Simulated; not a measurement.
# Single-point calculation, with input and output: BO3

- system: BO3 (Fm-3m, 4 atoms in the cell)
- method: DFT, PBE, plane waves, PAW

The structure was made by swapping elements on the sites of another compound; it need not be a known phase.

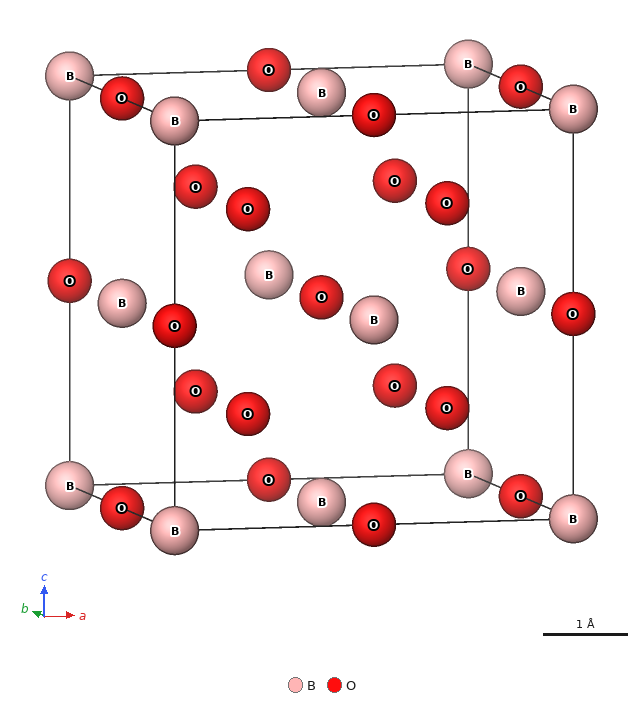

Figure 1. The input geometry (ball-and-stick view of the cell 4 times as large as that of the calculation, set on its symmetry axes, seen slightly off an axis).

## Input
```yaml
crystal:
  lattice:
    - [0.0, 2.4644425741, 2.4644425741]
    - [2.4644425741, 0.0, 2.4644425741]
    - [2.4644425741, 2.4644425741, 0.0]
  atoms:
    - { symbol: B, position: [0.0, 0.0, 0.0] }
    - { symbol: O, position: [0.5, 0.5, 0.5], spin: 1.07 }
    - { symbol: O, position: [0.25, 0.25, 0.25], spin: 1.07 }
    - { symbol: O, position: [0.75, 0.75, 0.75], spin: 1.07 }
basis:
  ecutwfc: 420
kpoints:
  mp_grid: { grid: [16, 16, 16] }
hamiltonian:
  xc: pbe
scf:
  occupations: { method: gaussian, width: 0.1 }
  convergence: { dr2_threshold: -1.0e-06 }
  max_iter: 50
output:
  forces: true
  eigenvalues: true
  stress: true
magnetization:
  spin_polarized: true
```

Hardware: 1 thread of Intel Xeon (Granite Rapids), 192 GiB of memory available, shared host.

Command:
```bash
dft run input.yaml --threads 1 --pin off --max-ram 2560MiB --backend cpu --events-out ev --progress --plain --runs-dir out
```

## The program's output
```
Error: invalid value for `scf.convergence.dr2_threshold`: must be finite and > 0; got -0.000001 eV
```

## What the run reported

| quantity | value |
| --- | --- |
| outcome | refused by the program |
| space group (tolerance 0.01 Å) | Fm-3m (225) |

## What went wrong

A setting was made wrong on purpose: a threshold that can't be met (`scf.convergence.dr2_threshold`). The program refused the input: “invalid value for `scf.convergence.dr2_threshold`: must be finite and > 0; got -0.000001 eV”

Timing: the run behind this (4 atoms in its input) lasted 0.02 s of wall time on one thread of Intel Xeon 6975P-C (Granite Rapids). The machine was shared with other jobs. The program was a development build.
